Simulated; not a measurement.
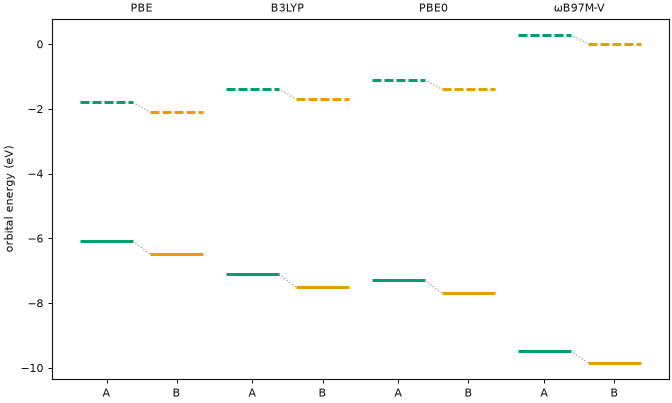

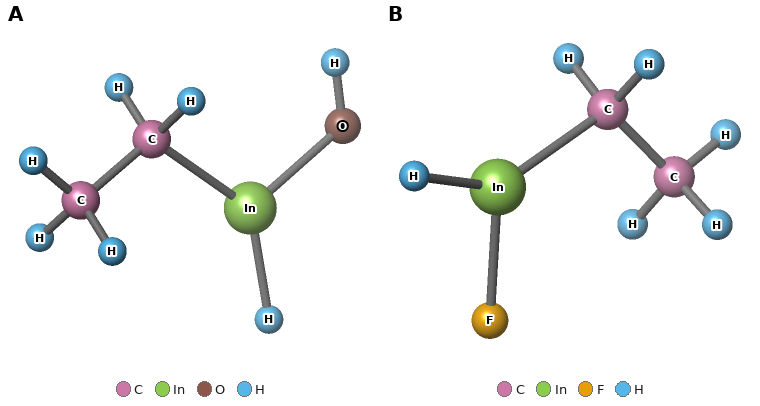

One change: A, C₂H₇InO (SMILES C[CH2][InH][OH]), becomes B, C₂H₆FIn (SMILES C[CH2][InH][F]). OH on In is replaced by F. HOMO (solid) and LUMO (dashed) computed in def2-TZVPP at PBE0-D4/def2-TZVP geometries, both minima by their frequencies, gas phase. Empty levels above zero depend strongly on the basis.

Question: What does the change do to HOMO and LUMO?

Answer: PBE: the HOMO falls by 0.41 eV, the LUMO falls by 0.31 eV, and the separation goes from 4.29 to 4.39 eV. B3LYP: the HOMO falls by 0.41 eV, the LUMO falls by 0.31 eV, and the separation goes from 5.72 to 5.82 eV. PBE0: the HOMO falls by 0.40 eV, the LUMO falls by 0.30 eV, and the separation goes from 6.20 to 6.30 eV. ωB97M-V: the HOMO falls by 0.37 eV, the LUMO falls by 0.27 eV, and the separation goes from 9.75 to 9.86 eV.

Question: Do the functionals agree on the effect?

Answer: They agree on the direction for both levels; the HOMO shift lies between −0.41 and −0.37 eV and the LUMO shift between −0.31 and −0.27 eV, while the separations themselves differ by up to 5.5 eV between functionals.

Note: core potentials past krypton; spin-orbit coupling is left out, and with In it can shift these values; one conformer of each flexible molecule.
